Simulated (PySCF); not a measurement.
```xyz
17

C     3.3424   -0.4173    0.0660
N     1.9984   -0.0791    0.3911
C     1.0593   -0.3523   -0.4062
C    -0.3226   -0.0151   -0.1095
C    -0.7220    0.6034    1.0209
Ge   -2.6516    0.8381    0.9564
C    -2.6277   -0.0312   -0.7894
C    -1.3658   -0.3539   -1.0844
H     3.9350    0.4994    0.0724
H     3.4518   -0.9180   -0.9075
H     3.7324   -1.0648    0.8534
H     1.2380   -0.8582   -1.3706
H    -0.0094    0.8809    1.7774
H    -3.4185    0.1127    2.0220
H    -3.1253    2.2619    0.9522
H    -3.4482   -0.2448   -1.4532
H    -1.0731   -0.8497   -2.0008
```

Geometry: GFN2-xTB.

Method: B3LYP/def2-SVPD, SCF density, gas phase (PySCF 2.14.0).

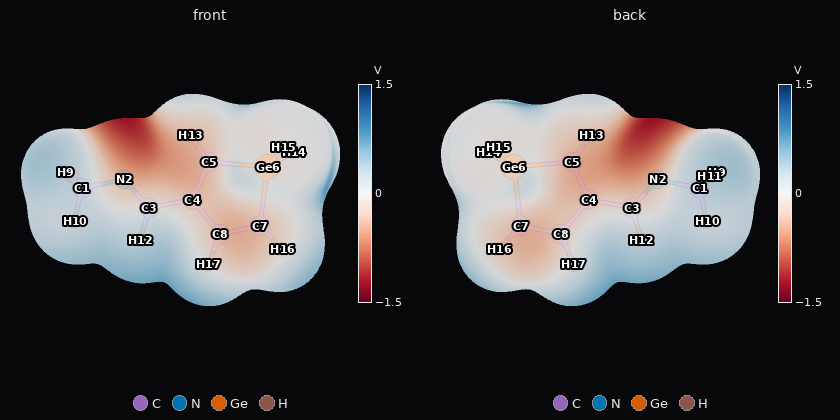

C6H9GeN. The molecular electrostatic potential painted on the density surface at 0.001 e/bohr³, seen from the front and from behind; red is negative and blue positive.

**Which sites attract a positive test charge, and which a negative one?**

A positive charge is drawn to the negative regions and a negative charge to the positive ones. The most negative region (about −1.2 V) lies over N2, the most positive (about +0.8 V) over Ge6. N2 is a likely acceptor of a hydrogen bond.

**What dipole moment does the calculation give?**

Its dipole moment is 1.19 D.

The TDDFT B3LYP/def2-SVPD run behind this (17 atoms in its input) took 83 s on one thread of Arm Neoverse V1, with a peak memory of 1.1 GiB. The host was shared with other jobs, which can slow a run.
